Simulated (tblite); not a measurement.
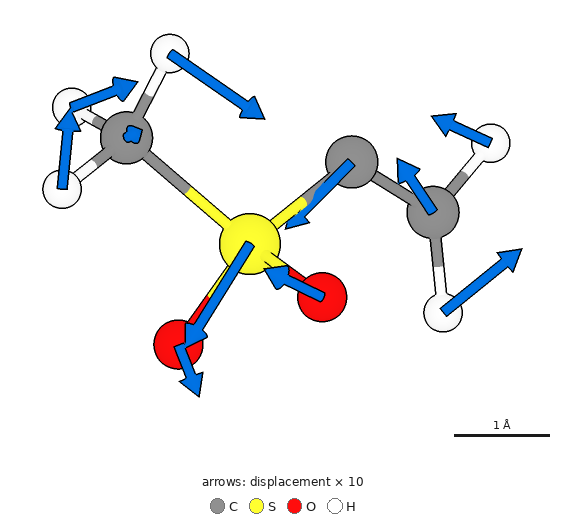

This is a relaxation of C3H5O2S (multiplicity 2). The starting structure is drawn; blue arrows show the displacements, 10 times their true length. The two geometries are superimposed by the best rigid fit.

Style: ball-and-stick. Shown from a free direction.

Theory: GFN2-xTB geometry optimisation, gas phase in tblite. 

What did the optimiser do to the structure, and how much energy did it gain?

After 41 geometry steps the energy has fallen by 8.54 kcal/mol. The atom that moves furthest after the best rigid fit is the S atom (0.14 Å). By element the largest moves are S 0.14 Å, H 0.13 Å, C 0.10 Å, O 0.08 Å. Some distances before and after: O–S 1.502 → 1.442 Å, C–S 1.721 → 1.769 Å, C–C 1.333 → 1.294 Å, C–H 1.112 → 1.083 Å. Bond angles that change, for instance: C–C–H 115.2° → 121.7°, H–C–H 120.5° → 114.1°, O–S–O 112.3° → 118.7°. The run took 0.15 s on 1 thread of Arm Neoverse V2, with other jobs on the host.
